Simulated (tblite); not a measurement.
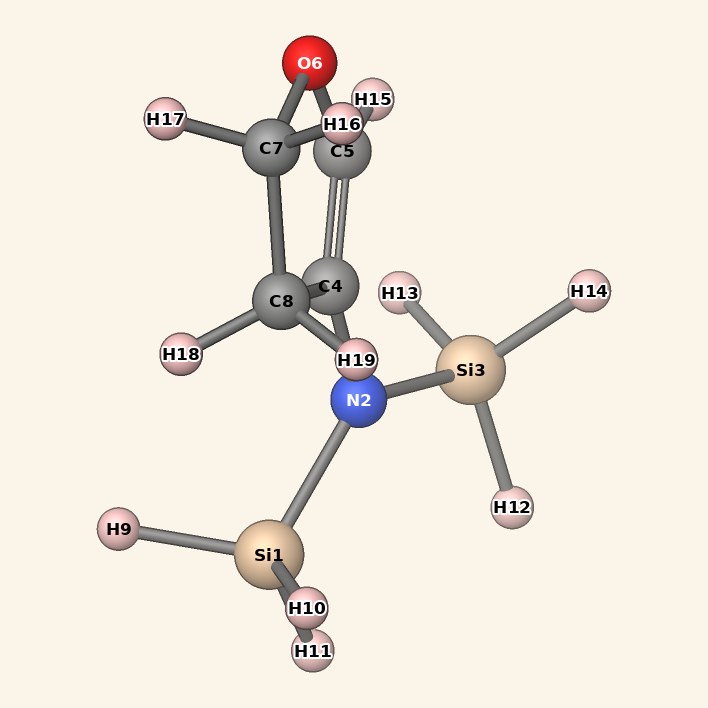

C4 lies behind C8. The molecule seen a little off the C8–C4 bond, C8 in front. Depth is shown by fading: the farther an atom, the more it takes the colour of the background. The computed structure is the end point of a GFN2-xTB optimisation. A GFN2-xTB frequency run at this geometry shows a minimum.

### What is the torsion angle C7–C8–C4–N2? The sign is positive where the front bond must turn clockwise to cover the back bond.

178°, antiperiplanar (anti).

Cost: the GFN2-xTB harmonic vibrations run behind this (19 atoms in its input) needed 1.3 s of wall time on one thread of Arm Neoverse N1, with a peak memory of 0.18 GiB. The host was shared, so the time is rough.
